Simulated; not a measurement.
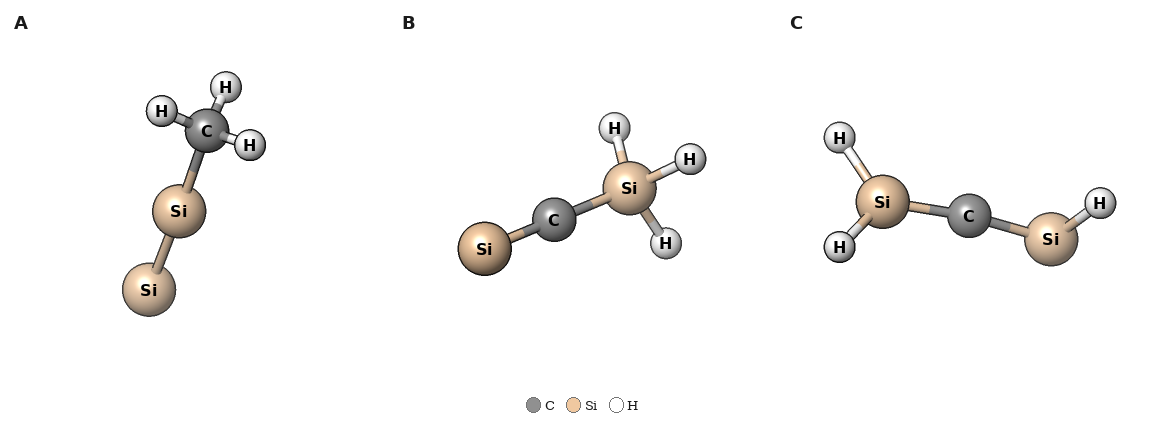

3 stationary structures of one formula. Charge −1, singlet. Geometries: PBE0-D4/def2-TZVPD. Electronic energies: r2SCAN-D4/def2-TZVPPD, without zero-point energy. No frequency run is at hand to confirm each as a minimum.

**Which structure is the most stable?**

B is lowest; A lies 21.1 kJ/mol above it, C lies 110.3 kJ/mol above it.

Timing: 3 timed runs behind this (r2SCAN-D4/def2-TZVPPD; inputs of 6 atoms) took 3.9 to 4.1 s of wall time each, on 2 threads of Arm Neoverse V2. The hosts were shared with other jobs. The program was a development build.
